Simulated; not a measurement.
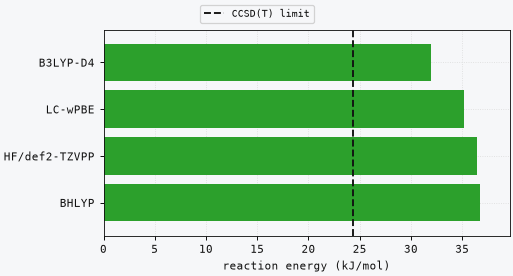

Electronic reaction energy of CH₆BNS (CB(N)S) + HBr (Br) → CH₄BBrS (CB(S)Br) + NH₃ (N) (SMILES in brackets) at several levels (functionals in def2-TZVPP unless a basis is named), isolated molecules at PBE0-D4 triple-zeta geometries, minima by their frequencies, no zero-point or thermal terms. The line is frozen-core CCSD(T) at the basis limit (MP2 extrapolated from triple and quadruple zeta, plus CCSD(T) less MP2 in a smaller set). No dispersion term is added to LC-wPBE and BHLYP.

> What range do the values span, the line included?

From 24.3 kJ/mol (CCSD(T) limit) to 36.7 kJ/mol (BHLYP).

> What do zero-point energy and temperature add?

Zero-point change 4.9 kJ/mol; at 298.15 K and 1 bar the CCSD(T) limit plus thermal terms gives an enthalpy of reaction of 29.9 and a free energy of 28.6 kJ/mol (harmonic PBE0-D4 modes, ideal gas).

Caveats: no scalar relativity up to krypton; outer-core shells are correlated without core-valence functions, which makes the correlated values less sure.
